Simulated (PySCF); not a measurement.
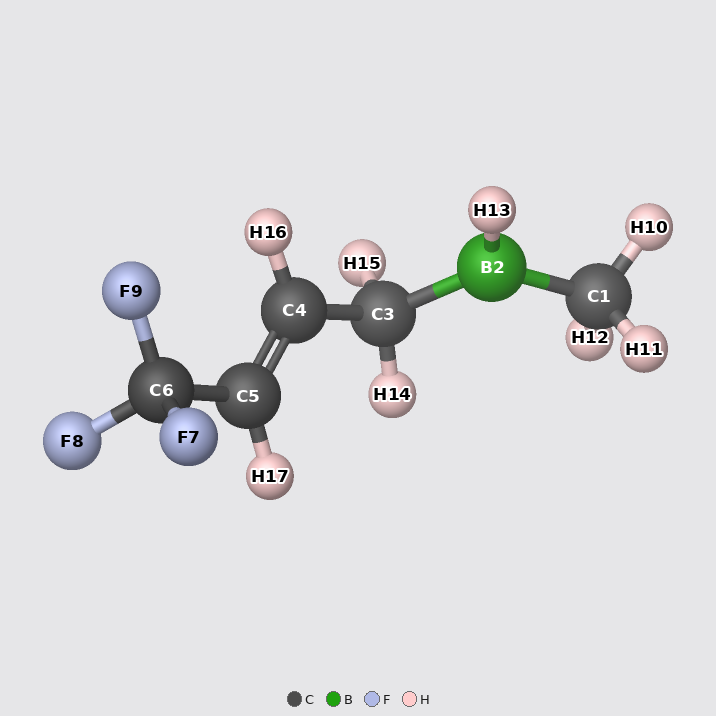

The computed structure is the end point of a GFN2-xTB optimisation. No frequency run is at hand to confirm it as a minimum. Electric field gradients from the ground-state density, PBE0/pcSseg-1 (PySCF 2.14.0), non-relativistic apart from any core potentials.

Give the largest field-gradient component, the quadrupole coupling constant and the asymmetry for 11B at B2 (Q = 40.59 mb), 2H at H10 (Q = 2.86 mb), 2H at H11 (Q = 2.86 mb).

```csv
atom,V_zz (a.u.),e²qQ/h (MHz),η
B2,0.618,5.90,0.07
H10,0.320,0.215,0.02
H11,0.318,0.214,0.01
```

The geometry is semi-empirical. Around B such bond lengths and angles can be off by a tenth of an ångström or more and by several degrees, and values that hang on the shape move with them.

Run time: the PBE0/pcSseg-1 NMR shielding run behind this (17 atoms in its input) needed 22 s (wall time) on one thread of Intel Xeon 6975P-C, with a peak memory of 0.93 GiB. The host was shared, so the time is rough.
